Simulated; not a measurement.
## Run report: Ge$_{62}$Sn (charge +1), nudged elastic band (part 1 of 2)

- system: Ge$_{62}$Sn (defect cell, 63 atoms in the cell, total charge +1)
- method: DFT, PBEsol, PAW, plane waves

The run did not end well.

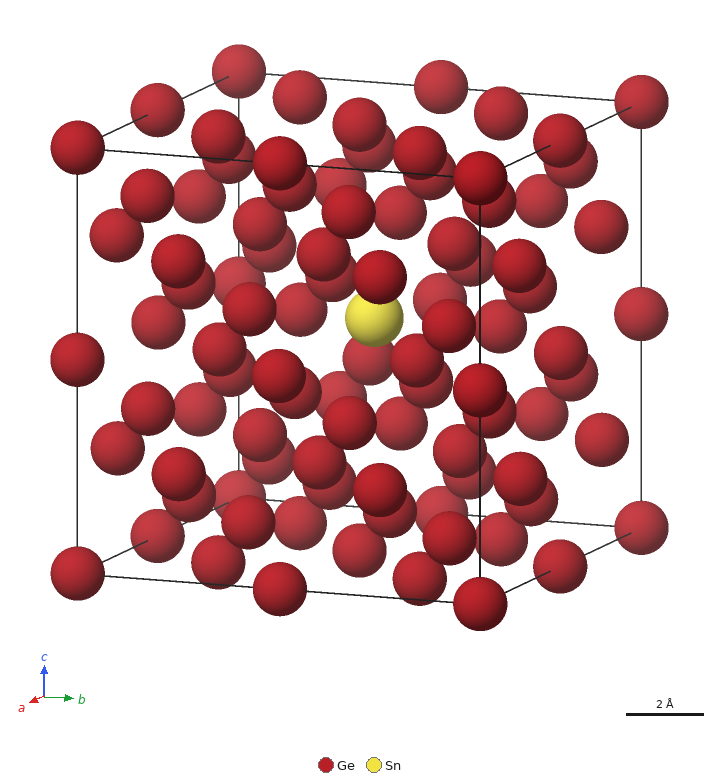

**Figure 1.** The input geometry (spheres-only view of the cell of the calculation, seen slightly off an axis). An atom can appear more than once, as a periodic image.

### Input file
```yaml
crystal:
  lattice:
    - [11.351184, 0.000000, 0.000000]
    - [0.000000, 11.351184, 0.000000]
    - [0.000000, 0.000000, 11.351184]
  atoms:
    - { symbol: Ge, position: [0.001253, 0.001360, 0.001483] }
    - { symbol: Ge, position: [0.000086, 0.000188, 0.503145] }
    - { symbol: Ge, position: [0.000363, 0.503194, 0.000606] }
    - { symbol: Ge, position: [0.001715, 0.501052, 0.501151] }
    - { symbol: Ge, position: [0.502722, 0.000231, 0.000388] }
    - { symbol: Ge, position: [0.501161, 0.001527, 0.501370] }
    - { symbol: Ge, position: [0.501086, 0.501148, 0.001743] }
    - { symbol: Ge, position: [0.125952, 0.126252, 0.126266] }
    - { symbol: Ge, position: [0.126614, 0.126963, 0.624464] }
    - { symbol: Ge, position: [0.126884, 0.624317, 0.127195] }
    - { symbol: Ge, position: [0.125670, 0.626725, 0.626695] }
    - { symbol: Ge, position: [0.624320, 0.127018, 0.126983] }
    - { symbol: Ge, position: [0.626148, 0.126397, 0.626519] }
    - { symbol: Ge, position: [0.626258, 0.626602, 0.126191] }
    - { symbol: Ge, position: [0.252852, 0.253279, 0.003840] }
    - { symbol: Ge, position: [0.256112, 0.255965, 0.505953] }
    - { symbol: Ge, position: [0.250880, 0.752373, 0.001453] }
    - { symbol: Ge, position: [0.252579, 0.750556, 0.501538] }
    - { symbol: Ge, position: [0.752332, 0.250902, 0.001017] }
    - { symbol: Ge, position: [0.750142, 0.253266, 0.500852] }
    - { symbol: Ge, position: [0.750095, 0.750447, 0.997927] }
    - { symbol: Ge, position: [0.740718, 0.739744, 0.507975], spin: 0.143 }
    - { symbol: Ge, position: [0.377212, 0.377298, 0.129911] }
    - { symbol: Ge, position: [0.385980, 0.387375, 0.619884], spin: 0.143 }
    - { symbol: Ge, position: [0.374747, 0.876682, 0.126605] }
    - { symbol: Ge, position: [0.377253, 0.874540, 0.626969] }
    - { symbol: Ge, position: [0.876277, 0.375093, 0.126216] }
    - { symbol: Ge, position: [0.874532, 0.377536, 0.626323] }
    - { symbol: Ge, position: [0.874385, 0.874338, 0.123988] }
    - { symbol: Ge, position: [0.870658, 0.871299, 0.621817] }
    - { symbol: Ge, position: [0.252815, 0.003720, 0.253255] }
    - { symbol: Ge, position: [0.250694, 0.001352, 0.752659] }
    - { symbol: Ge, position: [0.256381, 0.505438, 0.256486] }
    - { symbol: Ge, position: [0.252514, 0.501373, 0.750620] }
    - { symbol: Ge, position: [0.752416, 0.001147, 0.250911] }
    - { symbol: Ge, position: [0.750083, 0.997678, 0.750478] }
    - { symbol: Ge, position: [0.750312, 0.501039, 0.252978] }
    - { symbol: Ge, position: [0.740949, 0.507986, 0.740681], spin: 0.143 }
    - { symbol: Ge, position: [0.377060, 0.130005, 0.377234] }
    - { symbol: Ge, position: [0.374759, 0.126446, 0.876815] }
    - { symbol: Ge, position: [0.386107, 0.620403, 0.386991], spin: 0.143 }
    - { symbol: Ge, position: [0.377071, 0.626612, 0.874769] }
    - { symbol: Ge, position: [0.876414, 0.126255, 0.375121] }
    - { symbol: Ge, position: [0.874335, 0.123882, 0.874448] }
    - { symbol: Ge, position: [0.874717, 0.626314, 0.377274] }
    - { symbol: Ge, position: [0.871035, 0.622275, 0.871511] }
    - { symbol: Ge, position: [0.003526, 0.253207, 0.253184] }
    - { symbol: Ge, position: [0.000872, 0.251043, 0.752475] }
    - { symbol: Ge, position: [0.001120, 0.752332, 0.251169] }
    - { symbol: Ge, position: [0.997700, 0.750365, 0.750368] }
    - { symbol: Ge, position: [0.506143, 0.256077, 0.256313] }
    - { symbol: Ge, position: [0.500532, 0.253393, 0.750250] }
    - { symbol: Ge, position: [0.500928, 0.750330, 0.253132] }
    - { symbol: Ge, position: [0.508014, 0.739766, 0.740429], spin: 0.143 }
    - { symbol: Ge, position: [0.129492, 0.377296, 0.377430] }
    - { symbol: Ge, position: [0.126047, 0.375157, 0.876535] }
    - { symbol: Ge, position: [0.126213, 0.876557, 0.375196] }
    - { symbol: Ge, position: [0.123667, 0.874349, 0.874566] }
    - { symbol: Ge, position: [0.619498, 0.387424, 0.386918], spin: 0.143 }
    - { symbol: Ge, position: [0.626298, 0.377633, 0.874501] }
    - { symbol: Ge, position: [0.626586, 0.874419, 0.377626] }
    - { symbol: Ge, position: [0.621104, 0.871318, 0.871219] }
    - { symbol: Sn, position: [0.563322, 0.562807, 0.563898], spin: 0.143 }
  symmetry: { detect: false }
kpoints:
  mp_grid: { grid: [1, 1, 1], shift: [0.25, 0.25, 0.25] }
hamiltonian:
  xc: pbesol
total_charge: 1
magnetization:
  spin_polarized: true
scf:
  occupations: { method: fermi_dirac, width: 0.01 }
neb:
  images: 5
  f_tol: 0.06
  max_iterations: 90
  relax_end_points: true
  final_atoms:
    - { symbol: Ge, position: [0.001253, 0.001360, 0.001483] }
    - { symbol: Ge, position: [0.000086, 0.000188, 0.503145] }
    - { symbol: Ge, position: [0.000363, 0.503194, 0.000606] }
    - { symbol: Ge, position: [0.001715, 0.501052, 0.501151] }
    - { symbol: Ge, position: [0.502722, 0.000231, 0.000388] }
    - { symbol: Ge, position: [0.501161, 0.001527, 0.501370] }
    - { symbol: Ge, position: [0.501086, 0.501148, 0.001743] }
    - { symbol: Ge, position: [0.125952, 0.126252, 0.126266] }
    - { symbol: Ge, position: [0.126614, 0.126963, 0.624464] }
    - { symbol: Ge, position: [0.126884, 0.624317, 0.127195] }
    - { symbol: Ge, position: [0.125670, 0.626725, 0.626695] }
    - { symbol: Ge, position: [0.624320, 0.127018, 0.126983] }
    - { symbol: Ge, position: [0.626148, 0.126397, 0.626519] }
    - { symbol: Ge, position: [0.626258, 0.626602, 0.126191] }
    - { symbol: Ge, position: [0.252852, 0.253279, 0.003840] }
    - { symbol: Ge, position: [0.256112, 0.255965, 0.505953] }
    - { symbol: Ge, position: [0.250880, 0.752373, 0.001453] }
    - { symbol: Ge, position: [0.252579, 0.750556, 0.501538] }
    - { symbol: Ge, position: [0.752332, 0.250902, 0.001017] }
    - { symbol: Ge, position: [0.750142, 0.253266, 0.500852] }
    - { symbol: Ge, position: [0.750095, 0.750447, 0.997927] }
    - { symbol: Ge, position: [0.740718, 0.739744, 0.507975], spin: 0.143 }
    - { symbol: Ge, position: [0.377212, 0.377298, 0.129911] }
    - { symbol: Ge, position: [0.385980, 0.387375, 0.619884], spin: 0.143 }
    - { symbol: Ge, position: [0.374747, 0.876682, 0.126605] }
    - { symbol: Ge, position: [0.377253, 0.874540, 0.626969] }
    - { symbol: Ge, position: [0.876277, 0.375093, 0.126216] }
    - { symbol: Ge, position: [0.874532, 0.377536, 0.626323] }
    - { symbol: Ge, position: [0.874385, 0.874338, 0.123988] }
    - { symbol: Ge, position: [0.870658, 0.871299, 0.621817] }
    - { symbol: Ge, position: [0.252815, 0.003720, 0.253255] }
    - { symbol: Ge, position: [0.250694, 0.001352, 0.752659] }
    - { symbol: Ge, position: [0.256381, 0.505438, 0.256486] }
    - { symbol: Ge, position: [0.252514, 0.501373, 0.750620] }
    - { symbol: Ge, position: [0.752416, 0.001147, 0.250911] }
    - { symbol: Ge, position: [0.750083, 0.997678, 0.750478] }
    - { symbol: Ge, position: [0.750312, 0.501039, 0.252978] }
    - { symbol: Ge, position: [0.740949, 0.507986, 0.740681], spin: 0.143 }
    - { symbol: Ge, position: [0.377060, 0.130005, 0.377234] }
    - { symbol: Ge, position: [0.374759, 0.126446, 0.876815] }
    - { symbol: Ge, position: [0.386107, 0.620403, 0.386991], spin: 0.143 }
    - { symbol: Ge, position: [0.377071, 0.626612, 0.874769] }
    - { symbol: Ge, position: [0.876414, 0.126255, 0.375121] }
    - { symbol: Ge, position: [0.874335, 0.123882, 0.874448] }
    - { symbol: Ge, position: [0.874717, 0.626314, 0.377274] }
    - { symbol: Ge, position: [0.871035, 0.622275, 0.871511] }
    - { symbol: Ge, position: [0.003526, 0.253207, 0.253184] }
    - { symbol: Ge, position: [0.000872, 0.251043, 0.752475] }
    - { symbol: Ge, position: [0.001120, 0.752332, 0.251169] }
    - { symbol: Ge, position: [0.997700, 0.750365, 0.750368] }
    - { symbol: Ge, position: [0.506143, 0.256077, 0.256313] }
    - { symbol: Ge, position: [0.500532, 0.253393, 0.750250] }
    - { symbol: Ge, position: [0.500928, 0.750330, 0.253132] }
    - { symbol: Ge, position: [0.508014, 0.739766, 0.740429], spin: 0.143 }
    - { symbol: Ge, position: [0.129492, 0.377296, 0.377430] }
    - { symbol: Ge, position: [0.126047, 0.375157, 0.876535] }
    - { symbol: Ge, position: [0.126213, 0.876557, 0.375196] }
    - { symbol: Ge, position: [0.123667, 0.874349, 0.874566] }
    - { symbol: Ge, position: [0.619498, 0.387424, 0.386918], spin: 0.143 }
    - { symbol: Ge, position: [0.626298, 0.377633, 0.874501] }
    - { symbol: Ge, position: [0.626586, 0.874419, 0.377626] }
    - { symbol: Ge, position: [0.621104, 0.871318, 0.871219] }
    - { symbol: Sn, position: [0.500000, 0.500000, 0.500000], spin: 0.143 }
```

Run on 1 × NVIDIA H100 80GB HBM3, 4 threads of AMD EPYC, 45 GiB of memory available, shared host.

Launched with:
```bash
dft run in.yaml --threads 4 --pin off --max-ram 42750MiB --runs-dir r --events-out ev --progress --plain --backend cuda --devices 0, --max-vram 37GiB
```

### The program's output
```
Pseudopotentials: kind: paw
Functional definition: PBEsol
  exchange = pbesol_x
  correlation = pbesol_c
parallel-image band execution: 3 concurrent image workers
NEB image 0
Crystal: 63 atoms, lattice volume = 1462.593 Å³
Basis set: ecut = 420 eV, 28425 PW (Γ), exchange–correlation on 160×160×160 points (8 copies of the dense FFT grid, shifted against one another)
Bands: 530, of which v1, the nominal top of the filled ones, is band 441 counted from 1 (440 counted from 0)
Symmetry: 1 space group operations
k-points: 1
Non-local potential: Ge, projectors of the file, l = 0: 2, l = 1: 2, l = 2: 3, l = 3: 1
Non-local potential: Sn, projectors of the file, l = 0: 2, l = 1: 2, l = 2: 2, l = 3: 2
PAW form: soft (Blöchl's): semilocal exchange-correlation on the pseudo side does not see the compensation charge
PAW frozen core: Ge, regenerated for the run's functional, and the local potential with it (the file was generated under x = pbe(κ = 0.804, μ = 0.2195149727645171), c = pbe(β = 0.06672455060314922))
PAW frozen core: Sn, regenerated for the run's functional, and the local potential with it (the file was generated under x = pbe(κ = 0.804, μ = 0.2195149727645171), c = pbe(β = 0.06672455060314922))
PAW one-centre angular grid: Ge, 590 points (default); XC on 64 Gauss nodes
PAW one-centre angular grid: Sn, 590 points (default); XC on 64 Gauss nodes
Initial density: superposition of atomic densities (chi_scale 0.1, normalization cell)
Starting moments: Σ|m| = 1.001 μB on 7 of 63 sites
Initial wavefunctions: pseudopotential atomic-orbital guess
Functional: x = pbesol(κ = 0.804, μ = 0.12345679012345678), c = pbesol(β = 0.046)
iter 1 solved again at ethr=1.54e-3 eV; its pass at ethr=3.10e-3 eV (dr2=1.36e1 eV) is discarded
SCF iter   1: F=—  HF=-269674.859307 eV  |F-HF|=—  |Δ(HF+E_count)|=         —  Δρ=1.71e-2 (↑1.67e-2 ↓1.71e-2)  dr2=1.36e1  dr2_m=2.51e-1  M=0.579 μB ∫|m|=0.590 μB  β_m=0.30  ethr=1.54e-3  ⟨swp⟩=1.0  Hψ=4990  notcnv=0
preconditioner: auto → Kerker (q_TF=auto, 2.507 Å⁻¹)  [metal: Δε(μ)=0.018 eV  Ē_g=22.266 eV  σ=0.010 eV  W_gap=0.39  n_scr=388 (ndim 8)  ℏωp=28.8 eV  f_vac=0.000  D(μ)=60.90/eV (n_scr^D=484)]
spin=Collinear: Kerker preconditioning applied to the charge; magnetization (m = ρ↑ − ρ↓) channel mixes plain (no charge-response kernel on spin).
SCF iter   2: F=—  HF=-269674.153942 eV  |F-HF|=—  |Δ(HF+E_count)|=   7.05e-1  Δρ=1.33e-2 (↑1.30e-2 ↓1.33e-2)  dr2=8.86e0  dr2_m=1.24e-1  M=0.523 μB ∫|m|=0.527 μB  β_m=0.30  ethr=1.54e-3  ⟨swp⟩=1.0  Hψ=1060  notcnv=0
preconditioner: auto → Resta (q_TF=auto, 2.507 Å⁻¹)  ε∞=2.7  [insulator: Δε(μ)=0.511 eV  Ē_g=22.322 eV  σ=0.010 eV  W_gap=0.54  n_scr=388 (ndim 8)  ℏωp=28.8 eV  f_vac=0.000  D(μ)=69.68/eV (n_scr^D=618)  ε∞_Penn≈2.7]
spin=Collinear: Resta preconditioning applied to the charge; magnetization (m = ρ↑ − ρ↓) channel mixes plain (no charge-response kernel on spin).
SCF iter   3: F=—  HF=-269672.229083 eV  |F-HF|=—  |Δ(HF+E_count)|=    1.92e0  Δρ=3.21e-3 (↑3.21e-3 ↓3.11e-3)  dr2=6.26e-1  dr2_m=6.18e-2  M=0.462 μB ∫|m|=0.467 μB  β_m=0.30  ethr=1.01e-3  ⟨swp⟩=2.0  Hψ=1238  notcnv=0
SCF iter   4: F=—  HF=-269672.197134 eV  |F-HF|=—  |Δ(HF+E_count)|=   3.19e-2  Δρ=2.77e-3 (↑2.77e-3 ↓2.63e-3)  dr2=2.59e-1  dr2_m=3.07e-2  M=0.472 μB ∫|m|=0.478 μB  β_m=0.30  ethr=7.11e-5  ⟨swp⟩=5.0  Hψ=1374  notcnv=0
SCF iter   5: F=—  HF=-269672.301553 eV  |F-HF|=—  |Δ(HF+E_count)|=   1.04e-1  Δρ=1.46e-3 (↑1.46e-3 ↓1.32e-3)  dr2=4.35e-2  dr2_m=1.53e-2  M=0.475 μB ∫|m|=0.483 μB  β_m=0.30  ethr=2.94e-5  ⟨swp⟩=5.0  Hψ=1564  notcnv=0
SCF iter   6: F=—  HF=-269672.320006 eV  |F-HF|=—  |Δ(HF+E_count)|=   1.85e-2  Δρ=8.35e-4 (↑8.35e-4 ↓7.90e-4)  dr2=5.81e-3  dr2_m=7.58e-3  M=0.499 μB ∫|m|=0.507 μB  β_m=0.30  ethr=4.94e-6  ⟨swp⟩=4.5  Hψ=2119  notcnv=0
SCF iter   7: F=—  HF=-269672.325015 eV  |F-HF|=—  |Δ(HF+E_count)|=   5.01e-3  Δρ=5.68e-4 (↑5.40e-4 ↓5.68e-4)  dr2=8.87e-4  dr2_m=3.77e-3  M=0.521 μB ∫|m|=0.530 μB  β_m=1.00  ethr=6.59e-7  ⟨swp⟩=2.0  Hψ=2120  notcnv=0
SCF iter   8: F=—  HF=-269672.324960 eV  |F-HF|=—  |Δ(HF+E_count)|=   5.52e-5  Δρ=7.73e-5 (↑7.41e-5 ↓7.73e-5)  dr2=1.25e-4  dr2_m=3.17e-5  M=0.584 μB ∫|m|=0.596 μB  β_m=0.30  ethr=1.01e-7  ⟨swp⟩=2.5  Hψ=1632  notcnv=0
SCF iter   9: F=—  HF=-269672.326845 eV  |F-HF|=—  |Δ(HF+E_count)|=   1.88e-3  Δρ=5.13e-5 (↑5.05e-5 ↓5.13e-5)  dr2=1.75e-5  dr2_m=2.93e-5  M=0.602 μB ∫|m|=0.615 μB  β_m=0.30  ethr=1.42e-8  ⟨swp⟩=2.0  Hψ=1942  notcnv=0
SCF iter  10: F=—  HF=-269672.327156 eV  |F-HF|=—  |Δ(HF+E_count)|=   3.11e-4  Δρ=4.59e-5 (↑4.52e-5 ↓4.59e-5)  dr2=2.40e-6  dr2_m=2.71e-5  M=0.620 μB ∫|m|=0.634 μB  β_m=1.00  ethr=1.98e-9  ⟨swp⟩=2.0  Hψ=1936  notcnv=0
SCF iter  11: F=—  HF=-269672.327376 eV  |F-HF|=—  |Δ(HF+E_count)|=   2.20e-4  Δρ=3.91e-5 (↑3.73e-5 ↓3.91e-5)  dr2=1.04e-6  dr2_m=1.93e-5  M=0.673 μB ∫|m|=0.689 μB  β_m=1.00  ethr=2.73e-10  ⟨swp⟩=3.0  Hψ=2192  notcnv=0
SCF iter  12: F=—  HF=-269672.327505 eV  |F-HF|=—  |Δ(HF+E_count)|=   1.28e-4  Δρ=3.10e-5 (↑2.93e-5 ↓3.10e-5)  dr2=9.27e-7  dr2_m=1.20e-5  M=0.714 μB ∫|m|=0.733 μB  β_m=1.00  ethr=1.18e-10  ⟨swp⟩=3.0  Hψ=2193  notcnv=0
SCF iter  13: F=—  HF=-269672.327575 eV  |F-HF|=—  |Δ(HF+E_count)|=   7.06e-5  Δρ=2.25e-5 (↑2.25e-5 ↓2.13e-5)  dr2=9.48e-7  dr2_m=6.38e-6  M=0.745 μB ∫|m|=0.765 μB  β_m=1.00  ethr=1.05e-10  ⟨swp⟩=3.0  Hψ=2174  notcnv=0
SCF iter  14: F=—  HF=-269672.327610 eV  |F-HF|=—  |Δ(HF+E_count)|=   3.46e-5  Δρ=1.59e-5 (↑1.49e-5 ↓1.59e-5)  dr2=3.40e-7  dr2_m=3.14e-6  M=0.765 μB ∫|m|=0.787 μB  β_m=1.00  ethr=1.05e-10  ⟨swp⟩=3.0  Hψ=2084  notcnv=0
SCF iter  15: F=—  HF=-269672.327627 eV  |F-HF|=—  |Δ(HF+E_count)|=   1.75e-5  Δρ=1.07e-5 (↑9.87e-6 ↓1.07e-5)  dr2=2.77e-7  dr2_m=1.39e-6  M=0.779 μB ∫|m|=0.802 μB  β_m=0.30  ethr=3.86e-11  ⟨swp⟩=3.0  Hψ=2152  notcnv=0
Mixer restart at iter 15: flushing history
spin-set hold released at iteration 15 (site moments contracting): the magnetisation degrees of freedom join the quasi-Newton model from the next iteration; the mixer history was flushed
SCF iter  16: F=—  HF=-269672.327633 eV  |F-HF|=—  |Δ(HF+E_count)|=   5.54e-6  Δρ=9.34e-6 (↑8.95e-6 ↓9.34e-6)  dr2=7.14e-8  dr2_m=1.11e-6  M=0.781 μB ∫|m|=0.804 μB  β_m=0.65  ethr=3.14e-11  ⟨swp⟩=2.0  Hψ=1627  notcnv=0
SCF iter  17: F=—  HF=-269672.327641 eV  |F-HF|=—  |Δ(HF+E_count)|=   8.21e-6  Δρ=5.31e-6 (↑4.65e-6 ↓5.31e-6)  dr2=2.80e-7  dr2_m=3.22e-7  M=0.791 μB ∫|m|=0.815 μB  β_m=0.82  ethr=8.10e-12  ⟨swp⟩=4.0  Hψ=3084  notcnv=0
SCF iter  18: F=—  HF=-269672.327642 eV  |F-HF|=—  |Δ(HF+E_count)|=   7.62e-7  Δρ=3.51e-6 (↑3.51e-6 ↓3.28e-6)  dr2=1.10e-7  dr2_m=1.51e-7  M=0.795 μB ∫|m|=0.819 μB  β_m=0.91  ethr=8.10e-12  ⟨swp⟩=3.0  Hψ=2033  notcnv=0
SCF iter  19: F=—  HF=-269672.327642 eV  |F-HF|=—  |Δ(HF+E_count)|=   5.84e-7  Δρ=1.68e-6 (↑1.66e-6 ↓1.68e-6)  dr2=1.60e-7  dr2_m=3.40e-8  M=0.798 μB ∫|m|=0.823 μB  β_m=0.77  ethr=8.10e-12  ⟨swp⟩=4.0  Hψ=3005  notcnv=0
NSCF: frozen V_eff on 1 k-points
NEB image 6
preconditioner: auto → Kerker (q_TF=auto, 2.507 Å⁻¹)  [metal: Δε(μ)=0.021 eV  Ē_g=22.308 eV  σ=0.010 eV  W_gap=0.49  n_scr=388 (ndim 8)  ℏωp=28.8 eV  f_vac=0.000  D(μ)=38.19/eV (n_scr^D=250)]
spin=Collinear: Kerker preconditioning applied to the charge; magnetization (m = ρ↑ − ρ↓) channel mixes plain (no charge-response kernel on spin).
preconditioner: auto → Resta (q_TF=auto, 2.507 Å⁻¹)  ε∞=2.7  [insulator: Δε(μ)=0.044 eV  Ē_g=22.362 eV  σ=0.010 eV  W_gap=0.80  n_scr=388 (ndim 8)  ℏωp=28.8 eV  f_vac=0.000  D(μ)=18.25/eV (n_scr^D=80)  ε∞_Penn≈2.7]
spin=Collinear: Resta preconditioning applied to the charge; magnetization (m = ρ↑ − ρ↓) channel mixes plain (no charge-response kernel on spin).
Mixer restart at iter 11: flushing history
spin-set hold released at iteration 11 (site moments contracting): the magnetisation degrees of freedom join the quasi-Newton model from the next iteration; the mixer history was flushed
NSCF: frozen V_eff on 1 k-points
NEB end point (image 0): max|allowed force component| = 2.863e-2 eV/Å (the criterion of neb.relax_end_points is 1.200e-2)
NEB end point (image 6): max|allowed force component| = 3.362e0 eV/Å (the criterion of neb.relax_end_points is 1.200e-2)
NEB image 0, for its relaxation
Initial density: handed on by an earlier stage of this run
Starting moments: Σ|m| = 1.001 μB on 7 of 63 sites; this step starts from the density that it was given
Initial wavefunctions: those handed on with the density
preconditioner: auto → Kerker (q_TF=auto, 2.507 Å⁻¹)  [metal: Δε(μ)=0.018 eV  Ē_g=22.255 eV  σ=0.010 eV  W_gap=0.41  n_scr=388 (ndim 8)  ℏωp=28.8 eV  f_vac=0.054  D(μ)=50.36/eV (n_scr^D=388)]
spin=Collinear: Kerker preconditioning applied to the charge; magnetization (m = ρ↑ − ρ↓) channel mixes plain (no charge-response kernel on spin).
```

Run time: the PBEsol path search behind this (63 atoms in its input) lasted 42 s of wall time on one NVIDIA H100 GPU, with 4 threads of AMD EPYC 7R13. The machine was shared, so the time is rough. The program was a development build.
